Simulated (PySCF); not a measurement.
# C₃H₇FO₂Si₂: what the fields show

Input

```
{"job": {"kind": "uv", "xc": "wB97X-D", "basis": "def2-SVPD", "nstates": 8, "ntriplets": 3}, "charge": 0, "multiplicity": 1}
C      2.818538    -0.043828    -0.112335
O      1.559741    -0.657468    -0.148274
Si     0.239582    -0.297068     0.701558
C     -1.157822    -1.341411     0.024662
C     -2.145571    -0.572998    -0.423727
F     -3.286238    -1.106206    -0.931338
Si    -1.860654     1.300092    -0.317584
O     -0.372197     1.192466     0.350935
H      3.270714    -0.161087     0.874515
H      3.444920    -0.529410    -0.860995
H      2.736390     1.020742    -0.337143
H      0.434372    -0.281054     2.146447
H     -1.214191    -2.417330     0.014217
H     -2.741703     1.947593     0.645379
H     -1.730294     1.954958    -1.612301
```

Command:

```sh
OMP_NUM_THREADS=1 python probes_run.py task.json out
```

Geometry: GFN2-xTB.

All numbers below come from wB97X-D/def2-SVPD, SCF density, gas phase (PySCF).

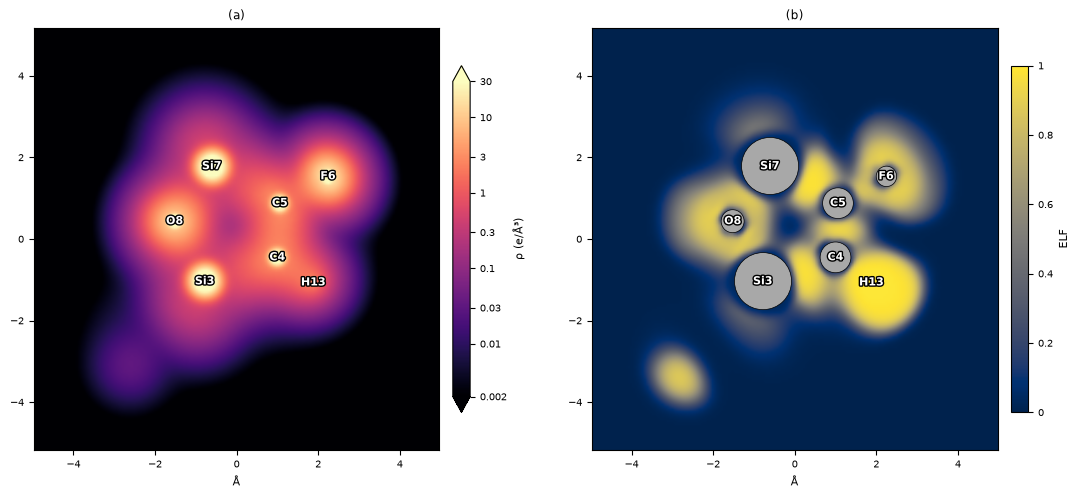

Figure 1. (a) electron density; (b) electron localisation function on the plane of atoms F6, C5 and Si7. Grey discs cover the atomic cores in the ELF map.

Question: What do the fields say about this system?

Answer:
- Atoms in the plane: Si, C, F, O and H.
- C–C (1.33 Å): the density is about 2.3 e/Å³ at the midpoint; the ELF peaks at about 0.90 between the atoms: a multiple bond.
- C–F (1.36 Å): the density is about 2.2 e/Å³ at the midpoint, with its minimum of 1.6 e/Å³ about 0.5 Å from C; the ELF peaks at about 0.85 between the atoms (a shared but strongly polarised pair).
- Si–O (1.64 Å): ρ is about 1.1 e/Å³ halfway; the ELF peaks at about 0.85 between the atoms (a polar covalent bond).
- C–Si (1.87 Å): the density is about 0.97 e/Å³ at the midpoint; the ELF peaks at about 0.95 between the atoms, as expected for a covalent bond.
- C–H (1.08 Å): the density is about 2 e/Å³ at the midpoint; the ELF climbs to about 1 towards the hydrogen, as it does in any bond to H: a covalent bond by its length.
- The ELF also peaks beside O8 and F6, away from the bonds: lone-pair regions.

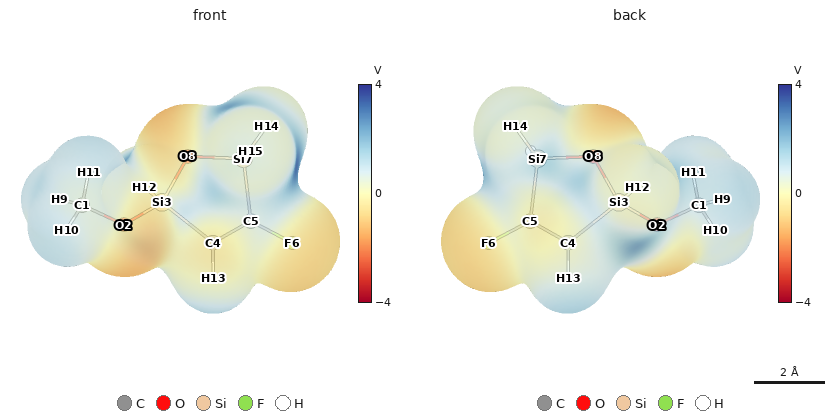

Figure 2. The electrostatic potential painted on the density surface at 0.004 e/bohr³, seen from the front and from behind; the colour scale runs from red (negative) to blue (positive).

Question: Where is the surface potential most negative and most positive?

Answer: The most negative region (about −1.3 V, or −30 kcal/mol for a unit charge) lies over O2, the most positive (about +3.0 V, or +69 kcal/mol for a unit charge) over Si7. O2 is a likely acceptor of a hydrogen bond.

Timing: the TDDFT wB97X-D/def2-SVPD run behind this (15 atoms in its input) took 80 s of wall time on one thread of Arm Neoverse V1, with a peak memory of 1 GiB. The host was shared with other jobs.
